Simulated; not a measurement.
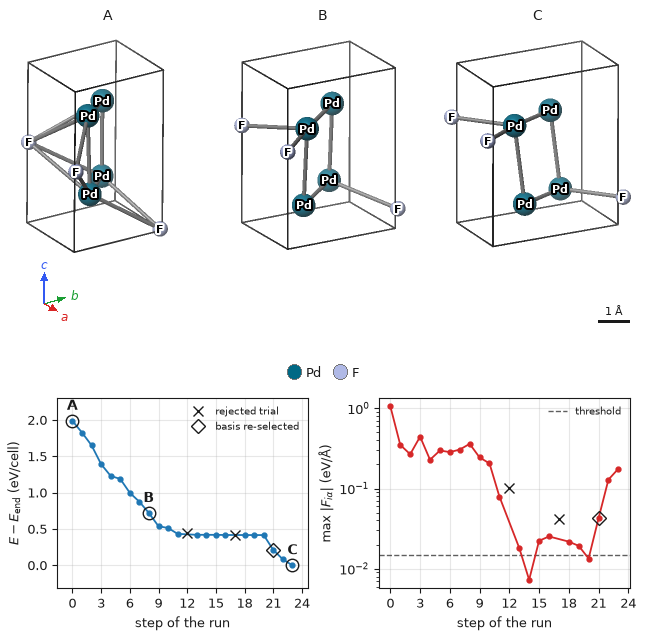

Frames of a relaxation of solid Pd₂F (built on the AlB2 type) (coarse preliminary run), marked on the history of the run. The picture is a ball-and-stick view of the cell of the calculation, seen slightly off an axis.

Level of theory: DFT PBE, scalar-relativistic, plane waves, PAW.

Input
```yaml
crystal:
  lattice:
    - [4.3430362001, 0.0442612468, 0.0457027563]
    - [-2.1331867359, 3.8092147307, -0.0556988261]
    - [0.0553943555, -0.0459720767, 5.3556345495]
  atoms:
    - { symbol: Pd, position: [0.3258947566, 0.6710223726, 0.2588995217] }
    - { symbol: Pd, position: [0.348534836, 0.6600130762, 0.7344347589] }
    - { symbol: Pd, position: [0.6834415728, 0.3440925733, 0.2560242918] }
    - { symbol: Pd, position: [0.6565066395, 0.327451146, 0.7426115524] }
    - { symbol: F, position: [-0.0150334646, -0.0159617897, 1.0075198762] }
    - { symbol: F, position: [0.0006556596, 0.0133826217, 0.5005099991] }
basis:
  ecutwfc: 420
kpoints:
  mp_grid: { grid: [6, 6, 4] }
hamiltonian:
  xc: pbe
scf:
  occupations: { method: gaussian, width: 0.1 }
output:
  forces: true
  stress: true
  eigenvalues: true
relax:
  adjacent_minimum: "off"
  f_tol: 0.015
  max_steps: 120
  cell: { stress_tol: 0.15 }
```

Command:
```bash
dft run input.yaml --threads 1 --pin off --max-ram 2560MiB --backend cpu --events-out ev --progress --plain --runs-dir out
```

### Describe the path.

The run was cut off at its time limit before the relaxation converged, so the last structure is only a point on the way. After 20 accepted moves (23 points after the start) the energy has fallen by 1.989 eV per cell of the calculation. Largest force component: 1.1 eV/Å at the start, 0.18 eV/Å at the end. The pressure goes from 0.23 to 0.41 GPa. The line search rejected the trial steps at points 12, 17 of the run, counted from 0. At 1 point the geometry stayed and the basis and grid were re-selected for the new cell (energy shift of 0.205 eV per cell of the calculation at most each time). F6 moves most relative to the cell: 0.93 Å along [0 −1 3]. Largest moves by element: F 0.93 Å, Pd 0.57 Å. The drawn cell changes as follows: a 4.344 → 3.391 Å (−21.9 %), b 4.366 → 5.212 Å (+19.4 %), c 5.356 → 5.326 Å (−0.6 %), α 91.4° → 91.2°, β 88.8° → 89.8°, γ 118.7° → 109.0°; the volume changes by −0.1 %. Near-neighbour distances that change, for instance: Pd1–F6 2.852 → 4.669 Å, Pd4–F5 2.867 → 4.583 Å, Pd3–F6 2.858 → 3.967 Å, Pd2–F5 2.999 → 4.061 Å. Among the angles between lasting bonds that change: Pd3–Pd1–Pd3 120.0° → 84.9°, Pd4–Pd2–Pd4 119.0° → 84.9°, Pd4–Pd3–Pd4 175.6° → 163.5°. The space group (tolerance 0.01 Å) goes from P1 (No. 1) to P-1 (No. 2). Energy changes below include the shifts from bases selected anew. From step 0 to 8: F6 moves most (0.65 Å), volume −1.1 %, energy −1.269 eV per cell of the calculation. From step 8 to 23: Pd1 moves most (0.40 Å), volume +1.0 %, energy −0.720 eV per cell of the calculation.

Cost: the PBE cell relaxation behind this (6 atoms in its input) was stopped at its time limit after 17 min of wall time on one thread of Arm Neoverse V1, with a peak memory of 0.49 GiB. The host was shared with other jobs. The program was a development build.
